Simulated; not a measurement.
**Geometry relaxation of CdS**

CdS (Fm-3m, 2 atoms in the cell), computed with DFT, PBE, dispersion d4, paw_fr, spin-orbit coupling.

The structure was made by swapping elements on the sites of another compound; it need not be a known phase. The run did not end well.

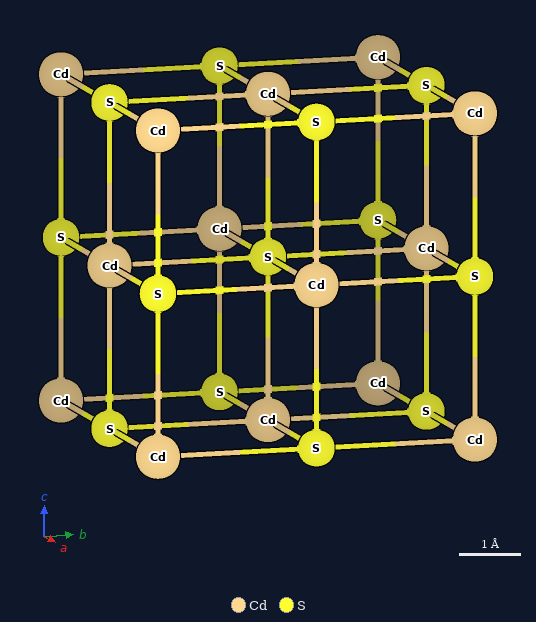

Fig. 1: The starting structure (ball-and-stick view of the cell 4 times as large as that of the calculation, set on its symmetry axes, seen slightly off an axis).

### Input file
```yaml
crystal:
  lattice:
    - [0.0, 2.7523967129, 2.7523967129]
    - [2.7523967129, 0.0, 2.7523967129]
    - [2.7523967129, 2.7523967129, 0.0]
  atoms:
    - { symbol: Cd, position: [0.0, 0.0, 0.0] }
    - { symbol: S, position: [0.5, 0.5, 0.5] }
basis:
  ecutwfc: 420
kpoints:
  mp_grid: { grid: [12, 12, 12] }
hamiltonian:
  xc: pbe
  pseudopotentials: { kind: paw_fr }
  dispersion: d4
scf:
  occupations: { method: gaussian, width: 0.01 }
output:
  forces: true
  eigenvalues: true
  stress: true
relax:
  adjacent_minimum: "off"
  f_tol: 0.01
  max_steps: 80
  cell: { stress_tol: 0.05 }
magnetization:
  noncollinear: true
  spin_orbit: true
```

Launch command:
```bash
dft run input.yaml --threads 1 --pin off --max-ram 2560MiB --backend cpu --events-out ev --progress --plain --runs-dir out
```

### Output
```
Engine: dft, aarch64-unknown-linux-gnu
Pseudopotentials: kind: paw_fr
Pseudopotential: Cd, paw_fr, valence charge 20, recommended cutoff 420 eV (normal), Cd.paw#standard-fr
Pseudopotential: S, paw_fr, valence charge 6, recommended cutoff 420 eV (normal), S.paw#standard-fr
Functional definition: PBE
  parameter kappa = 0.804
  parameter beta = 0.06672455060314922
  exchange = pbe_x(kappa = kappa, mu = beta*pi^2/3)
  correlation = pbe_c(beta = beta)
non-collinear run that drives no moment, with spin-orbit: no starting moment large enough to seed its density (crystal.atoms[].spin), no starting occupations that ask for one, no magnetisation constraint and no magnetic field, so the semilocal B_xc is pinned to zero
Crystal: 2 atoms, lattice volume = 41.703 Å³
Basis set: ecut = 420 eV, 869 PW (Γ), exchange–correlation on 54×54×54 points (8 copies of the dense FFT grid, shifted against one another)
Bands: 34, of which v1, the nominal top of the filled ones, is band 26 counted from 1 (25 counted from 0)
Symmetry: 48 space group operations + 48 with time reversal
Magnetic group: BNS 225.117 (UNI 1619), of the structure as read, at distance tolerance 3.5e-5 Å
k-points: 72 of 1728
Projection manifold: j_resolved (fully-relativistic pseudo-atomic orbitals)
Non-local potential: Cd, projectors of the file, l = 0: 3, l = 1: 4, l = 2: 4, l = 3: 2
Non-local potential: S, projectors of the file, l = 0: 2, l = 1: 4, l = 2: 4
PAW form: soft (Blöchl's): semilocal exchange-correlation on the pseudo side does not see the compensation charge
PAW one-centre angular grid: Cd, 590 points (default); XC on 64 Gauss nodes
PAW one-centre angular grid: S, 110 points (default); XC on 64 Gauss nodes
Initial density: superposition of atomic densities (chi_scale 0.1, normalization cell, long waves kept (reshape's long-wave potential 0.00 eV rms))
Initial wavefunctions: pseudopotential atomic-orbital guess
Functional: x = pbe(κ = 0.804, μ = 0.2195149727645171), c = pbe(β = 0.06672455060314922)
SCF iter   1: F=—  HF=-9161.075658 eV  |F-HF|=—  |Δ(HF+E_count)|=         —  Δρ=3.22e-2  dr2=3.24e-1  dr2_m=0.00e0 (ungated)  ethr=3.10e-3  |M|=0.00e0 ∫|m|=0.00e0 μB  |m|>n=0.0e0 m-floor=0.0e0 τ_xc=0.0e0  β_m=0.30  ⟨swp⟩=8.1  Hψ=6291  notcnv=0
preconditioner: auto → none  [insulator: Δε(μ)=0.532 eV  Ē_g=12.544 eV  σ=0.010 eV  W_gap=1.00  n_scr=14 (ndim 8)  ℏωp=24.4 eV  f_vac=0.000  D(μ)=0.00/eV (n_scr^D=0)  ε∞_Penn≈4.8]
SCF iter   2: F=—  HF=-9161.009179 eV  |F-HF|=—  |Δ(HF+E_count)|=   6.65e-2  Δρ=1.76e-2  dr2=7.59e-2  dr2_m=0.00e0 (ungated)  ethr=1.25e-3  |M|=0.00e0 ∫|m|=0.00e0 μB  |m|>n=0.0e0 m-floor=0.0e0 τ_xc=0.0e0  β_m=0.42  ⟨swp⟩=3.0  Hψ=2256  notcnv=0  defer=240
SCF iter   3: F=—  HF=-9161.004756 eV  |F-HF|=—  |Δ(HF+E_count)|=   4.42e-3  Δρ=6.14e-3  dr2=7.16e-3  dr2_m=0.00e0 (ungated)  ethr=2.92e-4  |M|=0.00e0 ∫|m|=0.00e0 μB  |m|>n=0.0e0 m-floor=0.0e0 τ_xc=0.0e0  β_m=0.60  ⟨swp⟩=3.0  Hψ=2204  notcnv=0  defer=244
SCF iter   4: F=—  HF=-9161.006430 eV  |F-HF|=—  |Δ(HF+E_count)|=   1.67e-3  Δρ=8.32e-4  dr2=3.75e-4  dr2_m=0.00e0 (ungated)  ethr=2.76e-5  |M|=0.00e0 ∫|m|=0.00e0 μB  |m|>n=0.0e0 m-floor=0.0e0 τ_xc=0.0e0  β_m=0.49  ⟨swp⟩=2.2  Hψ=1562  notcnv=0  defer=244
SCF iter   5: F=—  HF=-9161.006319 eV  |F-HF|=—  |Δ(HF+E_count)|=   1.11e-4  Δρ=2.39e-4  dr2=1.40e-5  dr2_m=0.00e0 (ungated)  ethr=1.44e-6  |M|=0.00e0 ∫|m|=0.00e0 μB  |m|>n=0.0e0 m-floor=0.0e0 τ_xc=0.0e0  β_m=0.71  ⟨swp⟩=2.0  Hψ=1727  notcnv=0  defer=244
SCF iter   6: F=—  HF=-9161.006328 eV  |F-HF|=—  |Δ(HF+E_count)|=   9.05e-6  Δρ=4.68e-5  dr2=4.36e-7  dr2_m=0.00e0 (ungated)  ethr=5.38e-8  |M|=0.00e0 ∫|m|=0.00e0 μB  |m|>n=0.0e0 m-floor=0.0e0 τ_xc=0.0e0  β_m=0.85  ⟨swp⟩=2.6  Hψ=1655  notcnv=0  defer=244
SCF iter   7: F=-9161.006329 eV  HF=-9161.006329 eV  |F-HF|=1.79e-9  |Δ(HF+E_count)|=   4.86e-7  Δρ=3.58e-6  dr2=4.09e-9  dr2_m=0.00e0 (ungated)  ethr=3.85e-10  |M|=0.00e0 ∫|m|=0.00e0 μB  |m|>n=0.0e0 m-floor=0.0e0 τ_xc=0.0e0  ⟨swp⟩=8.9  Hψ=5508  notcnv=0
SCF 1 converged in 7 iterations: F = -9161.006329 eV  dr2 = 4.09e-9
  greatest PAW one-centre occupation: 1.000 electrons in one spin orbital (limit 2), on the Cd atom at site 0 (counted from 0), in its partial waves of l = 0
relax step   1: F+E_penalty+E_count = -9161.00632890 eV  Δ(F+E_penalty+E_count) = +0.000e0 eV  max|allowed force component| = 3.367e-29 eV/Å  Δτ_max = 0.0000 Å  P = -3.240 GPa  Ω = 41.703 Å³  (7 SCF iters, dr2 threshold 1.00e-7 eV, accepted)
Crystal: 2 atoms, lattice volume = 38.919 Å³
Basis set: ecut = 420 eV, 749 PW (Γ), exchange–correlation on 54×54×54 points (8 copies of the dense FFT grid, shifted against one another)
Projection manifold: j_resolved (fully-relativistic pseudo-atomic orbitals)
Initial density: handed on by an earlier stage of this run
Initial wavefunctions: those handed on with the density
iter 1 solved again at ethr=8.24e-6 eV; its pass at ethr=3.10e-3 eV (dr2=2.14e-3 eV) is discarded
SCF iter   1: F=—  HF=-9161.020853 eV  |F-HF|=—  |Δ(HF+E_count)|=         —  Δρ=2.09e-3  dr2=2.10e-3  dr2_m=0.00e0 (ungated)  ethr=8.24e-6  |M|=0.00e0 ∫|m|=0.00e0 μB  |m|>n=0.0e0 m-floor=0.0e0 τ_xc=0.0e0  β_m=0.30  ⟨swp⟩=2.9  Hψ=6043  notcnv=0
preconditioner: auto → none  [insulator: Δε(μ)=0.270 eV  Ē_g=12.731 eV  σ=0.010 eV  W_gap=1.00  n_scr=14 (ndim 8)  ℏωp=25.3 eV  f_vac=0.000  D(μ)=0.00/eV (n_scr^D=0)  ε∞_Penn≈4.9]
SCF iter   2: F=—  HF=-9161.020436 eV  |F-HF|=—  |Δ(HF+E_count)|=   4.17e-4  Δρ=1.17e-3  dr2=5.12e-4  dr2_m=0.00e0 (ungated)  ethr=8.09e-6  |M|=0.00e0 ∫|m|=0.00e0 μB  |m|>n=0.0e0 m-floor=0.0e0 τ_xc=0.0e0  β_m=0.44  ⟨swp⟩=2.0  Hψ=1610  notcnv=0
SCF iter   3: F=—  HF=-9161.020384 eV  |F-HF|=—  |Δ(HF+E_count)|=   5.11e-5  Δρ=4.42e-4  dr2=4.41e-5  dr2_m=0.00e0 (ungated)  ethr=1.97e-6  |M|=0.00e0 ∫|m|=0.00e0 μB  |m|>n=0.0e0 m-floor=0.0e0 τ_xc=0.0e0  β_m=0.56  ⟨swp⟩=2.0  Hψ=1944  notcnv=0
SCF iter   4: F=—  HF=-9161.020390 eV  |F-HF|=—  |Δ(HF+E_count)|=   5.66e-6  Δρ=8.73e-5  dr2=2.47e-6  dr2_m=0.00e0 (ungated)  ethr=1.70e-7  |M|=0.00e0 ∫|m|=0.00e0 μB  |m|>n=0.0e0 m-floor=0.0e0 τ_xc=0.0e0  β_m=0.52  ⟨swp⟩=2.8  Hψ=2114  notcnv=0
SCF iter   5: F=-9161.020390 eV  HF=-9161.020390 eV  |F-HF|=5.85e-8  |Δ(HF+E_count)|=   1.63e-7  Δρ=2.05e-5  dr2=9.63e-8  dr2_m=0.00e0 (ungated)  ethr=7.69e-10  |M|=0.00e0 ∫|m|=0.00e0 μB  |m|>n=0.0e0 m-floor=0.0e0 τ_xc=0.0e0  ⟨swp⟩=2.3  Hψ=4642  notcnv=0
SCF 2 converged in 5 iterations: F = -9161.020390 eV  dr2 = 9.63e-8
relax step   2: F+E_penalty+E_count = -9161.02038995 eV  Δ(F+E_penalty+E_count) = -1.406e-2 eV  max|allowed force component| = 1.084e-29 eV/Å  Δτ_max = 0.0000 Å  P = +2.067 GPa  Ω = 38.919 Å³  energy of the carried Pulay correction = +7.933e-4 eV  (5 SCF iters, dr2 threshold 2.00e-7 eV, accepted)
Crystal: 2 atoms, lattice volume = 39.958 Å³
Projection manifold: j_resolved (fully-relativistic pseudo-atomic orbitals)
iter 1 solved again at ethr=1.43e-6 eV; its pass at ethr=3.10e-3 eV (dr2=3.71e-4 eV) is discarded
SCF iter   1: F=—  HF=-9161.026138 eV  |F-HF|=—  |Δ(HF+E_count)|=         —  Δρ=8.40e-4  dr2=3.58e-4  dr2_m=0.00e0 (ungated)  ethr=1.43e-6  |M|=0.00e0 ∫|m|=0.00e0 μB  |m|>n=0.0e0 m-floor=0.0e0 τ_xc=0.0e0  β_m=0.30  ⟨swp⟩=3.1  Hψ=6089  notcnv=0
preconditioner: auto → none  [insulator: Δε(μ)=0.241 eV  Ē_g=12.603 eV  σ=0.010 eV  W_gap=1.00  n_scr=14 (ndim 8)  ℏωp=24.9 eV  f_vac=0.004  D(μ)=0.00/eV (n_scr^D=0)  ε∞_Penn≈4.9]
SCF iter   2: F=—  HF=-9161.026068 eV  |F-HF|=—  |Δ(HF+E_count)|=   6.98e-5  Δρ=4.54e-4  dr2=8.14e-5  dr2_m=0.00e0 (ungated)  ethr=1.38e-6  |M|=0.00e0 ∫|m|=0.00e0 μB  |m|>n=0.0e0 m-floor=0.0e0 τ_xc=0.0e0  β_m=0.43  ⟨swp⟩=1.9  Hψ=1339  notcnv=0
SCF iter   3: F=—  HF=-9161.026063 eV  |F-HF|=—  |Δ(HF+E_count)|=   5.34e-6  Δρ=1.81e-4  dr2=8.01e-6  dr2_m=0.00e0 (ungated)  ethr=3.13e-7  |M|=0.00e0 ∫|m|=0.00e0 μB  |m|>n=0.0e0 m-floor=0.0e0 τ_xc=0.0e0  β_m=0.55  ⟨swp⟩=2.0  Hψ=1657  notcnv=0
SCF iter   4: F=—  HF=-9161.026065 eV  |F-HF|=—  |Δ(HF+E_count)|=   1.65e-6  Δρ=3.34e-5  dr2=3.97e-7  dr2_m=0.00e0 (ungated)  ethr=3.08e-8  |M|=0.00e0 ∫|m|=0.00e0 μB  |m|>n=0.0e0 m-floor=0.0e0 τ_xc=0.0e0  β_m=0.52  ⟨swp⟩=2.9  Hψ=2142  notcnv=0
SCF iter   5: F=-9161.026065 eV  HF=-9161.026065 eV  |F-HF|=1.02e-8  |Δ(HF+E_count)|=   1.83e-8  Δρ=8.27e-6  dr2=1.55e-8  dr2_m=0.00e0 (ungated)  ethr=7.69e-10  |M|=0.00e0 ∫|m|=0.00e0 μB  |m|>n=0.0e0 m-floor=0.0e0 τ_xc=0.0e0  ⟨swp⟩=5.0  Hψ=4679  notcnv=0
SCF 3 converged in 5 iterations: F = -9161.026065 eV  dr2 = 1.55e-8
relax step   3: F+E_penalty+E_count = -9161.02606477 eV  Δ(F+E_penalty+E_count) = -5.675e-3 eV  max|allowed force component| = 1.716e-29 eV/Å  Δτ_max = 0.0000 Å  P = -0.166 GPa  Ω = 39.958 Å³  energy of the carried Pulay correction = +4.886e-4 eV  (5 SCF iters, dr2 threshold 2.00e-7 eV, accepted)
Crystal: 2 atoms, lattice volume = 39.878 Å³
Projection manifold: j_resolved (fully-relativistic pseudo-atomic orbitals)
iter 1 solved again at ethr=1.15e-8 eV; its pass at ethr=3.10e-3 eV (dr2=2.99e-6 eV) is discarded
SCF iter   1: F=—  HF=-9161.026131 eV  |F-HF|=—  |Δ(HF+E_count)|=         —  Δρ=6.47e-5  dr2=1.94e-6  dr2_m=0.00e0 (ungated)  ethr=1.15e-8  |M|=0.00e0 ∫|m|=0.00e0 μB  |m|>n=0.0e0 m-floor=0.0e0 τ_xc=0.0e0  β_m=0.30  ⟨swp⟩=2.0  Hψ=5520  notcnv=0
preconditioner: auto → none  [insulator: Δε(μ)=0.252 eV  Ē_g=12.612 eV  σ=0.010 eV  W_gap=1.00  n_scr=14 (ndim 8)  ℏωp=24.9 eV  f_vac=0.002  D(μ)=0.00/eV (n_scr^D=0)  ε∞_Penn≈4.9]
SCF iter   2: F=—  HF=-9161.026131 eV  |F-HF|=—  |Δ(HF+E_count)|=   4.45e-7  Δρ=3.52e-5  dr2=4.45e-7  dr2_m=0.00e0 (ungated)  ethr=7.45e-9  |M|=0.00e0 ∫|m|=0.00e0 μB  |m|>n=0.0e0 m-floor=0.0e0 τ_xc=0.0e0  β_m=0.43  ⟨swp⟩=2.0  Hψ=1352  notcnv=0
```

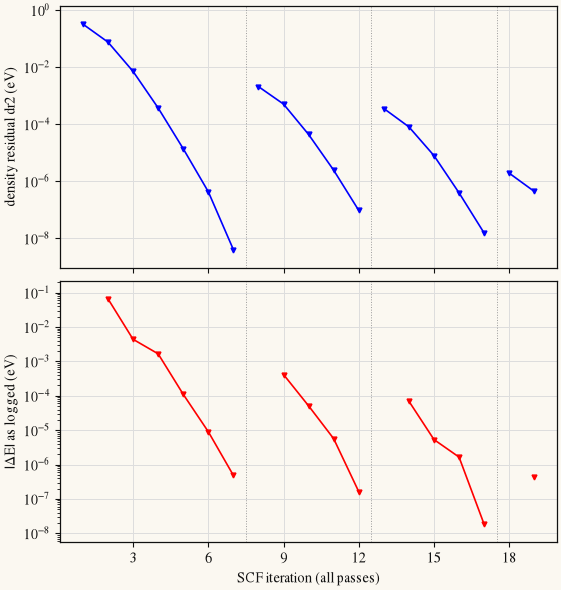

Fig. 2: Convergence of the self-consistent field: density residual dr2 and size of the energy change against the SCF iteration. Dotted lines part the SCF passes that the log prints in full.

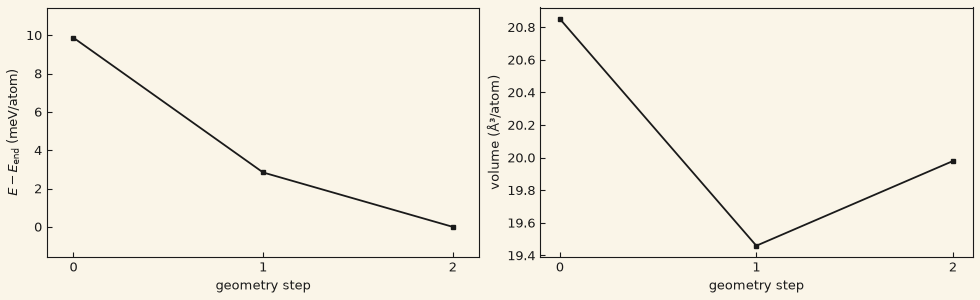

Fig. 3: Progress of the relaxation, step by step (the first geometry is step 0 here and step 1 in the log).

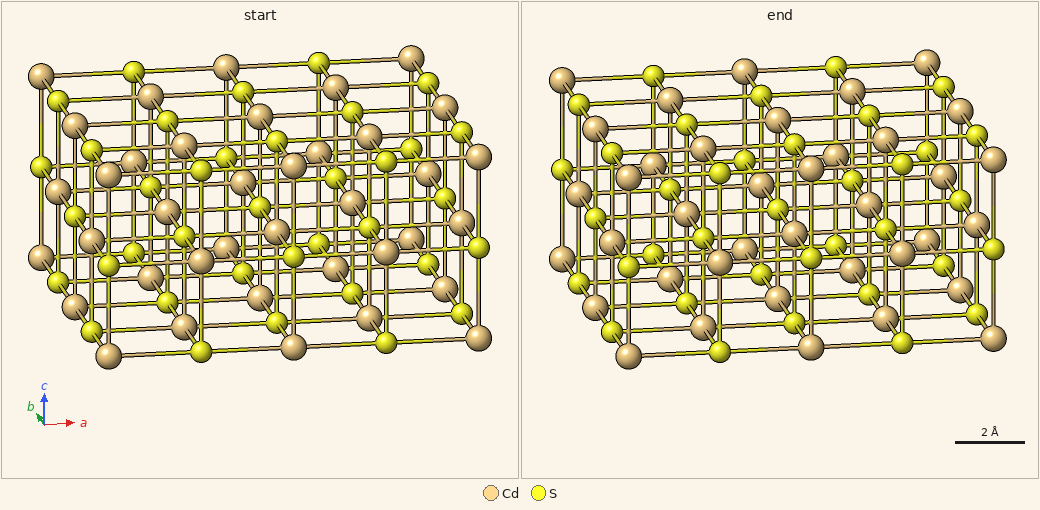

Fig. 4: Before (left) and after (right) the relaxation, at one scale (ball-and-stick view of the cell 4 times as large as that of the calculation, set on its symmetry axes, repeated 2 × 2 × 1, seen slightly off an axis). The run was cut off at its time limit before the relaxation converged, so the last structure is only a point on the way. The atoms keep their places relative to the cell (all moves are under 0.005 Å). Cell: a = b = c 5.505 → 5.427 Å (−1.4 %). Volume −4.2 %. Among the contacts that change: Cd1–S2 2.752 → 2.713 Å. The space group stays Fm-3m (No. 225). After 2 geometry steps the energy has fallen by 9.9 meV per atom. All forces vanish by symmetry, so only the cell relaxes. Pressure: −3.24 GPa at the start and −0.17 GPa at the end. (Atoms are counted from 1 in the order of the input.)

### Trajectory as extended XYZ (Å, eV, eV/Å), 3 frames, from step=1 to step=3
```
2
Lattice="0.0000 2.7524 2.7524 2.7524 0.0000 2.7524 2.7524 2.7524 0.0000" Properties=species:S:1:pos:R:3:forces:R:3 step=1 energy=-9161.00633 pressure_GPa=-3.24
Cd    0.0000    0.0000    0.0000    0.0000   0.0000   0.0000
S     2.7524    2.7524    2.7524    0.0000   0.0000   0.0000
2
Lattice="0.0000 2.6897 2.6897 2.6897 0.0000 2.6897 2.6897 2.6897 0.0000" Properties=species:S:1:pos:R:3:forces:R:3 step=2 energy=-9161.02039 pressure_GPa=2.07
Cd    0.0000    0.0000    0.0000    0.0000   0.0000   0.0000
S     2.6897    2.6897    2.6897    0.0000   0.0000   0.0000
2
Lattice="0.0000 2.7135 2.7135 2.7135 0.0000 2.7135 2.7135 2.7135 0.0000" Properties=species:S:1:pos:R:3:forces:R:3 step=3 energy=-9161.02607 pressure_GPa=-0.17
Cd    0.0000    0.0000    0.0000    0.0000   0.0000   0.0000
S     2.7135    2.7135    2.7135    0.0000   0.0000   0.0000
```

### What the run reported

```json
{"quantity": "outcome", "value": "stopped at the time limit"}
{"quantity": "space group (tolerance 0.01 Å)", "value": "Fm-3m (225)"}
{"quantity": "final cell", "value": "a = 3.837 Å, b = 3.837 Å, c = 3.837 Å, α = 60.00°, β = 60.00°, γ = 60.00°"}
{"quantity": "hardware", "value": "1 thread of Arm Neoverse N1, 24 GiB of memory available, shared host"}
{"quantity": "wall time", "value": "97 s"}
{"quantity": "peak memory", "value": "0.47 GiB"}
```

### What went wrong

Settings chosen away from the usual ones: hamiltonian.pseudopotentials set to {"kind": "paw_fr"}; magnetization set to {"noncollinear": true, "spin_orbit": true}; hamiltonian.dispersion set to d4. The run was cut off by its time limit, so the output is incomplete.
